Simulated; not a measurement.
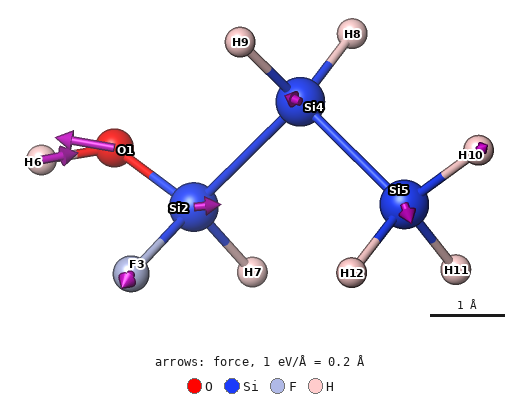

Starting geometry of Si$_{3}$H$_{7}$OF (coarse preliminary run) with the computed forces as purple arrows. A ball-and-stick model, seen at a tilt.

The start comes from a force field.

Computed with RKS PBE-D4/def2-SVP.

The input:
```yaml
crystal:
  periodic: [false, false, false]
  atoms:
    - {symbol: O, position_ang: [-2.881100, -0.386800, 0.087900]}
    - {symbol: Si, position_ang: [-1.380100, -0.189700, 0.642200]}
    - {symbol: F, position_ang: [-1.397200, 1.163700, 1.494700]}
    - {symbol: Si, position_ang: [0.221800, -0.056400, -1.077500]}
    - {symbol: Si, position_ang: [2.157700, 0.085700, 0.006300]}
    - {symbol: H, position_ang: [-3.518200, 0.406100, 0.319100]}
    - {symbol: H, position_ang: [-1.058600, -1.330800, 1.540700]}
    - {symbol: H, position_ang: [0.151400, -1.270800, -1.941400]}
    - {symbol: H, position_ang: [-0.083500, 1.137300, -1.908300]}
    - {symbol: H, position_ang: [3.280200, 0.135800, -0.928200]}
    - {symbol: H, position_ang: [2.348400, -1.083800, 0.930800]}
    - {symbol: H, position_ang: [2.236100, 1.334300, 0.867700]}
basis:
  gaussian: {orbitals: def2-SVP}
hamiltonian: {xc: pbe, dispersion: d4}
relax: {f_tol: 0.03, max_steps: 200}
```

Launched with:
```bash
dft run in.yaml --threads 4 --pin off --events-out ev --progress --plain --max-ram 10444MiB
```

**Is this structure relaxed? If not, where do the atoms go?**

It isn't relaxed: the largest force vector, on O1, is 4.16 eV/Å. The final displacements have little in common with the starting forces (cosine between the two patterns 0.15). The energy falls by 10.7 kcal/mol in 19 accepted moves (22 points after the start). Largest force component: 3.7 eV/Å at the start, 0.0081 eV/Å at the end. The line search rejected the trial steps at points 4, 9, 12 of the run, counted from 0. The forces were under the threshold at step 10 (counted from 0), but the run went on from there. The largest moves after the best rigid fit, 0.80 Å, are those of F3 and H6. By element the largest moves are F 0.80 Å, H 0.80 Å, O 0.46 Å, Si 0.23 Å. Some distances before and after: Si4–Si5 2.223 → 2.351 Å, O1–H6 1.043 → 0.973 Å, O1–Si2 1.612 → 1.671 Å, Si2–F3 1.600 → 1.648 Å. Among the angles between lasting bonds that change: F3–Si2–Si4 110.4° → 104.2°, Si4–Si2–H7 109.7° → 115.0°, O1–Si2–F3 106.1° → 110.4°. Among other motions, groups turn about O1–Si2 by about 70°, Si2–Si4 by about 30°. The run took 31 s on 4 threads of Arm Neoverse V1 (shared host).
